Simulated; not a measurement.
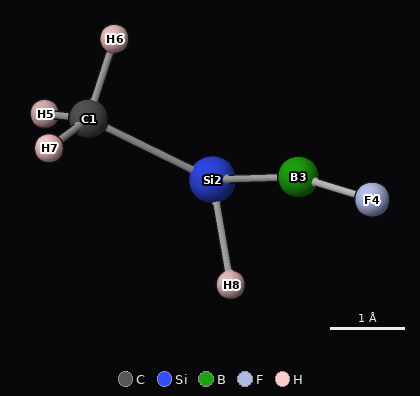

**Figure 1.** The structure as given in the input (ball-and-stick view, seen at a tilt; atoms are numbered from 1 in the order of the input).

## Run report: CH$_{4}$BFSi, molecular dynamics

- system: CH$_{4}$BFSi, SMILES C[SiH]=BF
- method: RKS revPBE-D4/cc-pVDZ

One setting was made poor on purpose. It belongs to a series of runs on one base structure; here: an input spoilt on purpose.

Input file
```yaml
crystal:
  periodic: [false, false, false]
  atoms:
    - { symbol: C, position_ang: [0.191901, 1.201218, -0.432676] }
    - { symbol: Si, position_ang: [-0.884927, -0.195173, 0.4298] }
    - { symbol: B, position_ang: [-0.027869, -1.924221, 0.016837] }
    - { symbol: F, position_ang: [0.250403, -3.198597, 0.119629] }
    - { symbol: H, position_ang: [-0.397103, 2.161446, -0.273167] }
    - { symbol: H, position_ang: [0.048037, 0.923757, -1.564478] }
    - { symbol: H, position_ang: [1.266169, 1.260186, -0.199845] }
    - { symbol: H, position_ang: [-0.430085, -0.757452, 1.751118] }
basis:
  gaussian: { orbitals: cc-pVDZ }
hamiltonian:
  xc: revpbe
  dispersion: d4
md:
  timestep: 0.5
  n_steps: 25
  ensemble: nve
  temperature: 1000.0
  initial_velocities: maxwell_boltzmann
  seed: 257164
  friction: 0.01
```

Run on 1 thread of Arm Neoverse V1, 24 GiB of memory available, shared host.

Launch command:
```bash
dft run input.yaml --threads 1 --pin off --max-ram 2048MiB --backend cpu --events-out ev --progress --plain --runs-dir out
```

Log
```
Error: invalid value for `md.friction`: only applies to ensemble: nvt_langevin or npt_langevin — drop it or switch ensemble
```

What the run reported

| quantity | value |
| --- | --- |
| outcome | refused by the program |

What went wrong

The program refused the input: “invalid value for `md.friction`: only applies to ensemble: nvt_langevin or npt_langevin — drop it or switch ensemble” A deliberately poor setting: bad input.

Cost: the revPBE-D4/cc-pVDZ dynamics run behind this (8 atoms in its input) lasted 0.03 s of wall time on one thread of Arm Neoverse V1. The machine was shared, and the program was a development build.
